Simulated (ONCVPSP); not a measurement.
ONCVPSP 4.0.1 input (lines: element, Z, core and valence counts, functional; n l f; lmax; l rc ep ncon nbas qcut; lloc lpopt rc5 dvloc0; l nproj debl; icmod fcfact rcfact), revPBE, non-relativistic:

```
  Lr 103.00   13    6  -102130      upf
    1    0    2.00
    2    0    2.00
    2    1    6.00
    3    0    2.00
    3    1    6.00
    3    2   10.00
    4    0    2.00
    4    1    6.00
    4    2   10.00
    4    3   14.00
    5    0    2.00
    5    1    6.00
    5    2   10.00
    5    3   14.00
    6    0    2.00
    6    1    6.00
    6    2    0.50
    7    0    1.50
    7    1    1.00
    3
    0    3.56    0.00    4    7    4.80
    1    2.45    0.00    5    8    4.70
    2    3.30    0.00    4    8    4.20
    3    1.10    0.00    4    9   14.00
    4    5    1.05    0.00
    0    3    2.80
    1    3    2.70
    2    2    2.60
    3    2    4.00
    3    3.50    1.05
```

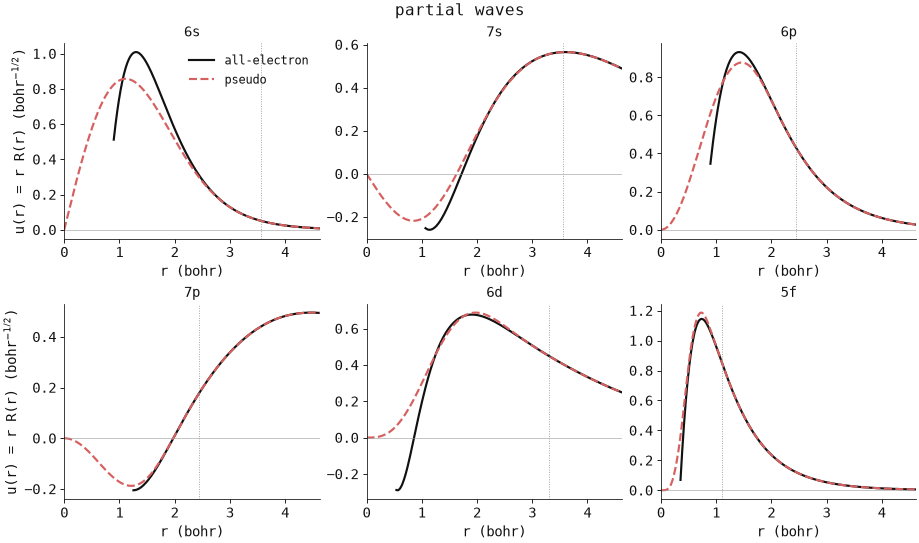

Pseudo-waves (dashed) against the all-electron radial functions (solid). Dotted lines mark the matching radii. The all-electron curves start outside the innermost oscillations, which aren't drawn.

Pseudo-waves: 6s has no node; 7s has a node at about 1.6 bohr; 6p has no node; 7p has a node at about 2.0 bohr; 6d has no node; 5f has no node. A node in 7s and 7p is expected, since a lower shell of the same l is also in the valence and the two must stay orthogonal.

- Cutoffs needed: 84 Ha and 94 Ha (the cutoffs at which the residual kinetic energy of the hardest occupied pseudo-wave falls to 1 and 0.1 mHa per electron)
- Ghost test: GHOST(-) flagged for s at -201.6 eV, d at -108.2 eV; GHOST(+) flagged for p at 50.5 eV
- Largest excitation error: +5.7 meV (all-electron minus pseudo) for 5f14 6s2 6p6 6d0 7s1 7p0, out of 4 test configurations
- rms error of d²Exc/dni dnj: 3.28 mHa without and 2.60 mHa with the model core

Timing: the ONCVPSP run behind this took 6.9 s of wall time on one thread (processor not recorded).
